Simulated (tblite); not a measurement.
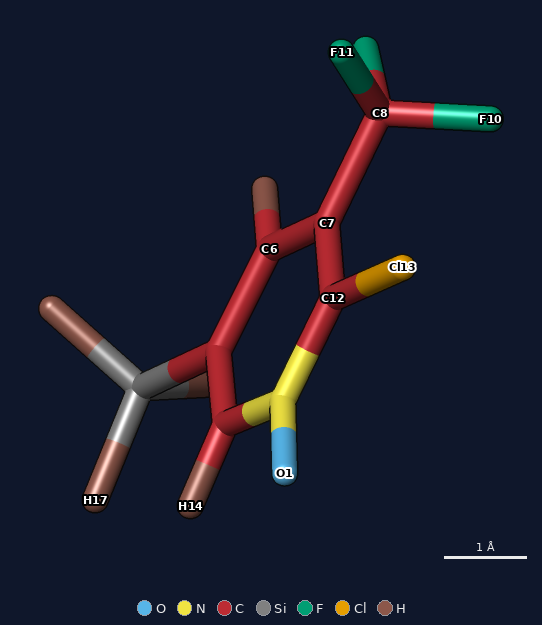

*The starting structure (stick view, seen at a tilt; atoms are numbered from 1 in the order of the input).*

# C$_{6}$H$_{5}$ClF$_{3}$NOSi: geometry relaxation

- system: C$_{6}$H$_{5}$ClF$_{3}$NOSi, SMILES [O-][n+]1cc([SiH3])cc(C(F)(F)F)c1Cl
- method: GFN2-xTB geometry optimisation, gas phase (tblite 0.8.0)

**The input**
```
{"job": {"xc": "GFN2-xTB", "basis": "xTB", "kind": "relax"}, "charge": 0, "multiplicity": 1}
O     -0.046200     3.174700    -0.791300
N     -0.091200     1.946900    -0.489700
C      1.127700     1.246900    -0.394600
C      1.186700    -0.098300    -0.073300
Si     2.841500    -0.975100     0.034600
C     -0.021300    -0.771600     0.189100
C     -1.254200    -0.100600     0.114700
C     -2.522900    -0.848800     0.405600
F     -2.305700    -2.167500     0.713000
F     -3.384400    -0.873800    -0.653700
F     -3.224200    -0.347300     1.453300
C     -1.285400     1.257800    -0.218300
Cl    -2.796700     2.118100    -0.309900
H      1.971800     1.884500    -0.622800
H      3.018300    -1.513100     1.395400
H      2.854200    -2.083300    -0.942700
H      3.927700    -0.005200    -0.276900
H     -0.004500    -1.837900     0.455600
```

The first line tells a small driver script what to run in tblite; the rest is the geometry in Å.

Machine: 1 CPU thread, shared host.

Launch command:
```bash
OMP_NUM_THREADS=1 python <driver script> task.json out
```

**What the program printed**
```
step      E/eV     max force
  0   -1164.82958    1.871
  1   -1164.96783    0.750
  2   -1165.01034    0.587
  3   -1165.03514    0.377
  4   -1165.05178    0.248
  5   -1165.05886    0.227
  6   -1165.06473    0.194
  7   -1165.06935    0.166
  8   -1165.07229    0.102
  9   -1165.07328    0.095
 10   -1165.07370    0.074
 11   -1165.07411    0.046
 12   -1165.07458    0.057
 13   -1165.07500    0.061
 14   -1165.07526    0.036
 15   -1165.07526    0.036
 16   -1165.07535    0.030
 17   -1165.07550    0.026
 18   -1165.07554    0.020
 19   -1165.07562    0.022
 20   -1165.07566    0.018
 21   -1165.07569    0.015
 22   -1165.07572    0.012
 23   -1165.07574    0.013
 24   -1165.07576    0.011
 25   -1165.07578    0.010
 26   -1165.07579    0.011
 27   -1165.07580    0.011
 28   -1165.07581    0.009
 29   -1165.07582    0.006
 30   -1165.07582    0.005
 31   -1165.07583    0.005
 32   -1165.07583    0.005
 33   -1165.07584    0.005
 34   -1165.07584    0.007
 35   -1165.07585    0.006
 36   -1165.07586    0.006
 37   -1165.07586    0.006
 38   -1165.07587    0.005
 39   -1165.07587    0.005
 40   -1165.07588    0.005
 41   -1165.07588    0.004
 42   -1165.07588    0.003
```

**Trajectory as extended XYZ (Å, eV, eV/Å), 12 frames, from step=0 to step=42**
```
18
Properties=species:S:1:pos:R:3:forces:R:3 step=0 energy=-1164.82958
O    -0.0462    3.1747   -0.7913   -0.4920  -1.2540   0.3080
N    -0.0912    1.9469   -0.4897    0.4370  -0.2860   0.1870
C     1.1277    1.2469   -0.3946   -1.8650   0.1440  -0.0210
C     1.1867   -0.0983   -0.0733   -0.8630   0.6840  -0.0330
Si    2.8415   -0.9751    0.0346    0.9090  -0.3000  -0.0560
C    -0.0213   -0.7716    0.1891   -0.1370  -0.0800   0.0080
C    -1.2542   -0.1006    0.1147    1.0400   0.0450  -0.0430
C    -2.5229   -0.8488    0.4056   -0.9050  -0.6990   0.0580
F    -2.3057   -2.1675    0.7130   -0.0480   1.0520  -0.2320
F    -3.3844   -0.8738   -0.6537    0.5940   0.0800   0.6610
F    -3.2242   -0.3473    1.4533    0.4390  -0.2160  -0.5730
C    -1.2854    1.2578   -0.2183    0.6780   0.4910  -0.2130
Cl   -2.7967    2.1181   -0.3099    0.8500  -0.1550  -0.0350
H     1.9718    1.8845   -0.6228   -0.0750  -0.2200   0.0790
H     3.0183   -1.5131    1.3954   -0.0910   0.1040  -0.1740
H     2.8542   -2.0833   -0.9427   -0.0600   0.2130   0.1590
H     3.9277   -0.0052   -0.2769   -0.4030  -0.2660   0.0930
H    -0.0045   -1.8379    0.4556   -0.0080   0.6640  -0.1740
18
Properties=species:S:1:pos:R:3:forces:R:3 step=3 energy=-1165.03514
O    -0.0732    3.1383   -0.7820   -0.3180   0.2020  -0.0240
N    -0.0932    1.9322   -0.4793   -0.1040  -0.0800   0.0250
C     1.0775    1.2511   -0.3975    0.1630  -0.1610   0.0250
C     1.1667   -0.0814   -0.0724    0.2080  -0.1980   0.0450
Si    2.8629   -0.9799    0.0320   -0.2930   0.0840   0.0150
C    -0.0214   -0.7687    0.1877    0.0720   0.0530  -0.0070
C    -1.2333   -0.0956    0.1138   -0.0690  -0.1740   0.0440
C    -2.5284   -0.8535    0.4019    0.2540   0.2370  -0.0320
F    -2.3039   -2.1368    0.7063    0.1530  -0.0690   0.0050
F    -3.3675   -0.8694   -0.6375   -0.0140   0.0930  -0.1680
F    -3.2105   -0.3508    1.4377    0.0410   0.1410   0.0590
C    -1.2588    1.2566   -0.2215   -0.1530  -0.1890   0.0710
Cl   -2.7475    2.1130   -0.3130    0.3370   0.1020  -0.0600
H     1.9501    1.8623   -0.6147   -0.2120  -0.1410   0.0500
H     3.0135   -1.5082    1.3883   -0.0490   0.0320  -0.0100
H     2.8510   -2.0746   -0.9369   -0.0410   0.0150  -0.0170
H     3.9112   -0.0147   -0.2735    0.0010   0.0670  -0.0190
H    -0.0041   -1.8135    0.4490    0.0240  -0.0140  -0.0040
18
Properties=species:S:1:pos:R:3:forces:R:3 step=7 energy=-1165.06935
O    -0.1218    3.1322   -0.7766   -0.0090  -0.0860   0.0220
N    -0.1021    1.9219   -0.4759   -0.0110  -0.0970   0.0280
C     1.0705    1.2393   -0.3945   -0.0480   0.1250  -0.0180
C     1.1716   -0.0920   -0.0683   -0.1150   0.0940  -0.0160
Si    2.8475   -0.9751    0.0321    0.1610  -0.0400  -0.0140
C    -0.0127   -0.7751    0.1903   -0.0560  -0.0760   0.0230
C    -1.2272   -0.1089    0.1166    0.0350   0.0060   0.0000
C    -2.5160   -0.8443    0.3993    0.0090  -0.0350  -0.0060
F    -2.2852   -2.1299    0.7032   -0.0580  -0.0020   0.0020
F    -3.3549   -0.8524   -0.6477    0.0720   0.0320   0.0400
F    -3.1955   -0.3320    1.4355    0.0540   0.0160  -0.0450
C    -1.2605    1.2375   -0.2150    0.0530   0.0400  -0.0170
Cl   -2.7048    2.1349   -0.3231   -0.0550   0.0880  -0.0210
H     1.9327    1.8483   -0.6101    0.0770   0.0410  -0.0200
H     3.0037   -1.5022    1.3866   -0.0430   0.0150   0.0210
H     2.8425   -2.0695   -0.9380   -0.0430   0.0150  -0.0120
H     3.9023   -0.0093   -0.2747   -0.0660   0.0090   0.0000
H     0.0009   -1.8171    0.4487    0.0410  -0.1450   0.0340
18
Properties=species:S:1:pos:R:3:forces:R:3 step=11 energy=-1165.07411
O    -0.1304    3.1264   -0.7746    0.0160   0.0240  -0.0070
N    -0.1050    1.9173   -0.4740    0.0200   0.0100  -0.0030
C     1.0699    1.2426   -0.3943    0.0070  -0.0350   0.0100
C     1.1683   -0.0901   -0.0683    0.0370  -0.0270   0.0040
Si    2.8517   -0.9759    0.0315   -0.0400   0.0110   0.0030
C    -0.0121   -0.7834    0.1926    0.0360   0.0030  -0.0030
C    -1.2241   -0.1124    0.1177    0.0200  -0.0200   0.0040
C    -2.5113   -0.8449    0.3989   -0.0160  -0.0160   0.0080
F    -2.2899   -2.1313    0.7035   -0.0410  -0.0190   0.0080
F    -3.3466   -0.8462   -0.6485    0.0020   0.0090  -0.0240
F    -3.1876   -0.3260    1.4324    0.0050   0.0160   0.0160
C    -1.2614    1.2345   -0.2142    0.0020  -0.0130   0.0050
Cl   -2.7014    2.1464   -0.3269    0.0050  -0.0190   0.0000
H     1.9359    1.8505   -0.6114   -0.0200  -0.0010   0.0020
H     2.9966   -1.4994    1.3892   -0.0230   0.0110   0.0050
H     2.8358   -2.0677   -0.9406   -0.0220   0.0050  -0.0100
H     3.8958   -0.0040   -0.2760   -0.0070   0.0310  -0.0090
H     0.0069   -1.8299    0.4514    0.0200   0.0310  -0.0080
18
Properties=species:S:1:pos:R:3:forces:R:3 step=15 energy=-1165.07526
O    -0.1278    3.1256   -0.7747   -0.0020  -0.0150   0.0100
N    -0.1041    1.9163   -0.4727    0.0140  -0.0090  -0.0150
C     1.0703    1.2408   -0.3935    0.0120   0.0070   0.0030
C     1.1714   -0.0910   -0.0680   -0.0090  -0.0010  -0.0010
Si    2.8511   -0.9752    0.0314    0.0120   0.0030  -0.0030
C    -0.0076   -0.7854    0.1928   -0.0050   0.0040   0.0060
C    -1.2203   -0.1160    0.1188   -0.0080  -0.0140   0.0000
C    -2.5097   -0.8465    0.3993   -0.0350  -0.0080   0.0030
F    -2.3029   -2.1348    0.7052    0.0230  -0.0010  -0.0010
F    -3.3423   -0.8430   -0.6505   -0.0080   0.0200  -0.0170
F    -3.1834   -0.3227    1.4323   -0.0080   0.0240   0.0090
C    -1.2603    1.2316   -0.2138    0.0280  -0.0040   0.0080
Cl   -2.6987    2.1455   -0.3280   -0.0050  -0.0310   0.0040
H     1.9339    1.8508   -0.6114    0.0070   0.0020   0.0000
H     2.9891   -1.4961    1.3912   -0.0080   0.0070  -0.0080
H     2.8286   -2.0656   -0.9434   -0.0070   0.0110   0.0040
H     3.8903    0.0031   -0.2780   -0.0100   0.0020  -0.0010
H     0.0138   -1.8311    0.4514    0.0080   0.0030  -0.0010
18
Properties=species:S:1:pos:R:3:forces:R:3 step=19 energy=-1165.07562
O    -0.1278    3.1244   -0.7739    0.0010  -0.0010  -0.0020
N    -0.1026    1.9149   -0.4737    0.0000  -0.0010   0.0110
C     1.0723    1.2407   -0.3934   -0.0050  -0.0040  -0.0020
C     1.1711   -0.0914   -0.0680    0.0020   0.0090   0.0000
Si    2.8512   -0.9744    0.0310    0.0000   0.0020  -0.0010
C    -0.0080   -0.7854    0.1935    0.0080  -0.0130   0.0000
C    -1.2212   -0.1175    0.1190    0.0120   0.0070   0.0010
C    -2.5122   -0.8459    0.3994    0.0100   0.0070  -0.0030
F    -2.3015   -2.1338    0.7049   -0.0200   0.0080  -0.0010
F    -3.3438   -0.8406   -0.6517   -0.0010   0.0010   0.0100
F    -3.1849   -0.3203    1.4324   -0.0030  -0.0040  -0.0090
C    -1.2581    1.2301   -0.2129    0.0030  -0.0050  -0.0050
Cl   -2.6987    2.1400   -0.3272   -0.0060  -0.0060   0.0000
H     1.9357    1.8512   -0.6114    0.0030  -0.0060   0.0020
H     2.9878   -1.4950    1.3904   -0.0030   0.0030   0.0030
H     2.8275   -2.0642   -0.9432   -0.0030   0.0010  -0.0050
H     3.8893    0.0044   -0.2784   -0.0030   0.0070  -0.0030
H     0.0152   -1.8310    0.4514    0.0040  -0.0060   0.0030
18
Properties=species:S:1:pos:R:3:forces:R:3 step=22 energy=-1165.07572
O    -0.1276    3.1239   -0.7738    0.0000   0.0060   0.0000
N    -0.1020    1.9146   -0.4729   -0.0010   0.0040  -0.0040
C     1.0728    1.2405   -0.3936   -0.0040   0.0010   0.0040
C     1.1713   -0.0914   -0.0678    0.0030  -0.0040   0.0000
Si    2.8512   -0.9737    0.0307    0.0090  -0.0030  -0.0010
C    -0.0072   -0.7864    0.1937    0.0030  -0.0010   0.0010
C    -1.2201   -0.1180    0.1194    0.0020  -0.0060   0.0000
C    -2.5121   -0.8446    0.3991   -0.0060  -0.0050   0.0020
F    -2.3034   -2.1326    0.7047   -0.0080  -0.0090   0.0020
F    -3.3446   -0.8393   -0.6511    0.0040   0.0060  -0.0080
F    -3.1859   -0.3195    1.4315    0.0040   0.0090   0.0040
C    -1.2572    1.2291   -0.2131    0.0020   0.0020   0.0000
Cl   -2.6992    2.1366   -0.3269   -0.0050   0.0040  -0.0030
H     1.9368    1.8506   -0.6111   -0.0040  -0.0070   0.0020
H     2.9868   -1.4941    1.3905    0.0000   0.0030   0.0000
H     2.8265   -2.0635   -0.9438   -0.0010   0.0030  -0.0020
H     3.8885    0.0060   -0.2790   -0.0040   0.0030  -0.0010
H     0.0165   -1.8319    0.4518    0.0030  -0.0050   0.0030
18
Properties=species:S:1:pos:R:3:forces:R:3 step=26 energy=-1165.07579
O    -0.1274    3.1242   -0.7736   -0.0010  -0.0050   0.0020
N    -0.1020    1.9149   -0.4730   -0.0010  -0.0110   0.0030
C     1.0726    1.2400   -0.3930    0.0000  -0.0010  -0.0010
C     1.1719   -0.0919   -0.0677   -0.0050   0.0000   0.0020
Si    2.8524   -0.9735    0.0304   -0.0050   0.0030  -0.0010
C    -0.0062   -0.7877    0.1942   -0.0050   0.0010   0.0010
C    -1.2192   -0.1191    0.1197   -0.0020   0.0000   0.0000
C    -2.5125   -0.8445    0.3992    0.0040   0.0020  -0.0010
F    -2.3068   -2.1330    0.7049   -0.0050   0.0030   0.0000
F    -3.3441   -0.8371   -0.6519    0.0040   0.0020   0.0000
F    -3.1856   -0.3174    1.4313    0.0050   0.0010  -0.0020
C    -1.2567    1.2284   -0.2131   -0.0020  -0.0030   0.0010
Cl   -2.7000    2.1347   -0.3272    0.0050   0.0010  -0.0020
H     1.9370    1.8491   -0.6106    0.0000   0.0020   0.0000
H     2.9863   -1.4929    1.3906    0.0040   0.0000   0.0000
H     2.8258   -2.0625   -0.9448    0.0030   0.0000  -0.0020
H     3.8875    0.0080   -0.2798    0.0020   0.0020  -0.0010
H     0.0181   -1.8334    0.4526    0.0000   0.0030   0.0000
18
Properties=species:S:1:pos:R:3:forces:R:3 step=30 energy=-1165.07582
O    -0.1276    3.1231   -0.7731   -0.0020   0.0010   0.0000
N    -0.1021    1.9137   -0.4726    0.0010   0.0010   0.0010
C     1.0725    1.2394   -0.3927    0.0000  -0.0010   0.0000
C     1.1716   -0.0924   -0.0673    0.0040  -0.0020   0.0010
Si    2.8524   -0.9729    0.0301    0.0030  -0.0010   0.0000
C    -0.0063   -0.7882    0.1946    0.0030  -0.0010   0.0010
C    -1.2192   -0.1198    0.1199    0.0020  -0.0010   0.0010
C    -2.5125   -0.8442    0.3990   -0.0030   0.0000   0.0000
F    -2.3093   -2.1329    0.7050    0.0010   0.0000  -0.0010
F    -3.3431   -0.8354   -0.6526   -0.0040   0.0010   0.0000
F    -3.1846   -0.3159    1.4311   -0.0040   0.0010   0.0000
C    -1.2568    1.2275   -0.2129    0.0010   0.0000  -0.0010
Cl   -2.6995    2.1342   -0.3279    0.0000   0.0020  -0.0020
H     1.9369    1.8487   -0.6102   -0.0020   0.0010   0.0010
H     2.9869   -1.4922    1.3905    0.0040   0.0010  -0.0030
H     2.8263   -2.0619   -0.9455    0.0030   0.0030   0.0010
H     3.8872    0.0092   -0.2804   -0.0020  -0.0020   0.0000
H     0.0186   -1.8337    0.4531   -0.0040  -0.0030   0.0020
18
Properties=species:S:1:pos:R:3:forces:R:3 step=34 energy=-1165.07584
O    -0.1281    3.1224   -0.7727    0.0030   0.0020   0.0000
N    -0.1022    1.9131   -0.4721    0.0000   0.0000  -0.0030
C     1.0725    1.2388   -0.3925   -0.0010   0.0010   0.0020
C     1.1719   -0.0930   -0.0669   -0.0040   0.0000   0.0000
Si    2.8529   -0.9727    0.0299    0.0010   0.0000   0.0000
C    -0.0061   -0.7889    0.1952   -0.0040   0.0000   0.0010
C    -1.2190   -0.1204    0.1202   -0.0030   0.0010  -0.0010
C    -2.5130   -0.8438    0.3989    0.0000   0.0000   0.0000
F    -2.3107   -2.1327    0.7049   -0.0010   0.0010   0.0000
F    -3.3436   -0.8343   -0.6529   -0.0010   0.0000   0.0030
F    -3.1849   -0.3147    1.4309   -0.0020  -0.0020  -0.0020
C    -1.2568    1.2268   -0.2129    0.0000   0.0010   0.0010
Cl   -2.6991    2.1344   -0.3287    0.0010  -0.0030   0.0000
H     1.9364    1.8486   -0.6099    0.0020  -0.0010   0.0000
H     2.9887   -1.4917    1.3898    0.0040  -0.0020   0.0040
H     2.8276   -2.0610   -0.9458    0.0030  -0.0030  -0.0030
H     3.8868    0.0098   -0.2808    0.0040   0.0050  -0.0020
H     0.0179   -1.8344    0.4539    0.0000   0.0010   0.0010
18
Properties=species:S:1:pos:R:3:forces:R:3 step=38 energy=-1165.07587
O    -0.1278    3.1220   -0.7723    0.0030  -0.0010  -0.0010
N    -0.1021    1.9126   -0.4721    0.0020   0.0000   0.0030
C     1.0724    1.2381   -0.3917    0.0010  -0.0020  -0.0010
C     1.1715   -0.0939   -0.0663    0.0010   0.0000   0.0010
Si    2.8539   -0.9723    0.0295   -0.0010   0.0010   0.0000
C    -0.0067   -0.7896    0.1960    0.0000   0.0020  -0.0010
C    -1.2194   -0.1208    0.1203    0.0000   0.0020   0.0000
C    -2.5140   -0.8433    0.3989   -0.0020   0.0000   0.0000
F    -2.3126   -2.1323    0.7047   -0.0010   0.0000   0.0010
F    -3.3447   -0.8331   -0.6528    0.0000  -0.0020  -0.0020
F    -3.1860   -0.3138    1.4304    0.0000  -0.0010   0.0030
C    -1.2568    1.2263   -0.2130    0.0000   0.0020  -0.0020
Cl   -2.6986    2.1341   -0.3299   -0.0050   0.0000   0.0000
H     1.9362    1.8482   -0.6093    0.0010  -0.0050   0.0020
H     2.9920   -1.4916    1.3895    0.0020   0.0000  -0.0030
H     2.8299   -2.0606   -0.9468    0.0010   0.0020   0.0020
H     3.8871    0.0114   -0.2818   -0.0030  -0.0010   0.0000
H     0.0170   -1.8351    0.4551    0.0010   0.0030   0.0000
18
Properties=species:S:1:pos:R:3:forces:R:3 step=42 energy=-1165.07588
O    -0.1268    3.1216   -0.7721    0.0010   0.0010   0.0000
N    -0.1019    1.9122   -0.4717   -0.0010   0.0000  -0.0020
C     1.0724    1.2374   -0.3914    0.0000   0.0010   0.0010
C     1.1713   -0.0945   -0.0656   -0.0010  -0.0010   0.0000
Si    2.8544   -0.9719    0.0292   -0.0010   0.0000   0.0000
C    -0.0072   -0.7897    0.1963    0.0000  -0.0010   0.0010
C    -1.2199   -0.1207    0.1204    0.0000  -0.0010   0.0000
C    -2.5149   -0.8430    0.3988    0.0020   0.0000   0.0000
F    -2.3141   -2.1321    0.7047    0.0020   0.0000  -0.0010
F    -3.3454   -0.8326   -0.6531    0.0010   0.0000   0.0010
F    -3.1867   -0.3135    1.4305    0.0000   0.0000  -0.0010
C    -1.2570    1.2264   -0.2133   -0.0010   0.0000   0.0010
Cl   -2.6992    2.1338   -0.3308    0.0010   0.0000  -0.0010
H     1.9365    1.8469   -0.6086    0.0020  -0.0010   0.0000
H     2.9947   -1.4915    1.3888    0.0000   0.0000  -0.0010
H     2.8318   -2.0600   -0.9472   -0.0010   0.0010   0.0000
H     3.8866    0.0126   -0.2825   -0.0030   0.0010   0.0000
H     0.0166   -1.8350    0.4558   -0.0020  -0.0010   0.0000
```

**Results in brief**

| quantity | value |
| --- | --- |
| outcome | converged |
| total energy | −1165.0759 eV |
| peak memory | 0.2 GiB |

Time and hardware: the GFN2-xTB geometry optimisation behind this (18 atoms in its input) needed 0.44 s on one thread of AMD EPYC 9R45. The machine was shared, so the time is rough.
